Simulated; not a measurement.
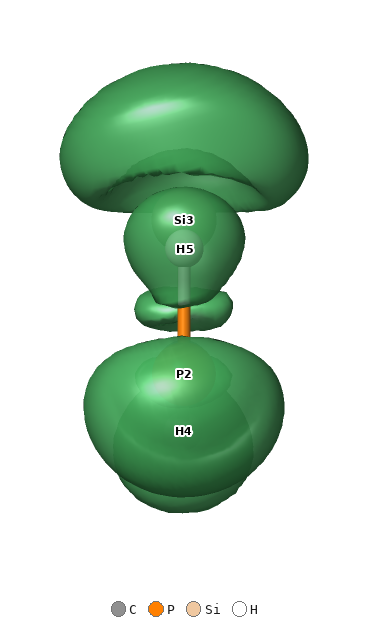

*CH$_{2}$PSi (charge +1). Isosurface of the electron localisation function at 0.85 (green), seen at an oblique angle. Core shells and regions of very low density are left out.*

Geometry: r2SCAN-D4/def2-SVP.

Theory: isolated molecule in a Gaussian basis; Kohn-Sham density functional theory, functional PBE0.

```tsv
atom	x (Å)	y (Å)	z (Å)
C	-0.7918	1.2563	-1.3778
P	0.7553	1.4568	-0.7626
Si	-0.8481	2.9983	-1.9379
H	-1.4294	0.3660	-1.3831
H	0.7626	2.9589	-1.2212
```

Describe the localisation domains.

Answer. The ELF exceeds this value in one region between bonded C–P atoms (shared pairs), one region between bonded C–Si atoms (shared pairs), two regions around hydrogen nuclei, one lobe on P, pointing away from the bonds (lone pairs) and one lobe on Si, pointing away from the bonds (lone pairs).

Values along some short contacts:
C–P (1.68 Å): the ELF peaks at about 0.90 between the atoms, as expected for localised, covalent bonding. C–Si (1.83 Å): the ELF peaks at about 0.95 between the atoms (a shared electron pair).

Run time: the run behind this (5 atoms in its input) took 2.1 s on one thread of Intel Xeon 6975P-C (Granite Rapids). Command: `dft run input.yaml --threads 1 --pin off --max-ram 2610MiB --events-out events.jsonl --progress --plain --runs-dir runs`. The host was shared with other jobs. The program was a development build.
